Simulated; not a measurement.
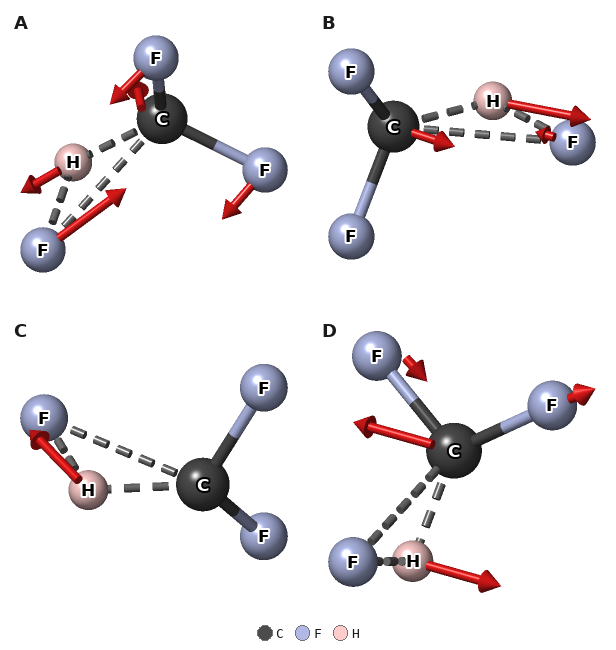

4 normal modes of one molecule or complex, as arrows. Broken sticks mark bonds that form or break. Harmonic vibrations computed with RKS PBE0-D4/def2-TZVP at a stationary point of the same level. It is a saddle point of order 1.

**Match the panels to the wavenumbers 1226i cm⁻¹, 292 cm⁻¹, 863 cm⁻¹, 1357 cm⁻¹.**

A: 292 cm⁻¹
B: 863 cm⁻¹
C: 1226i cm⁻¹
D: 1357 cm⁻¹

Run time: the PBE0-D4/def2-TZVP vibrational analysis behind this (5 atoms in its input) took 24 s of wall time on 2 threads (processor not recorded). The program was a development build.
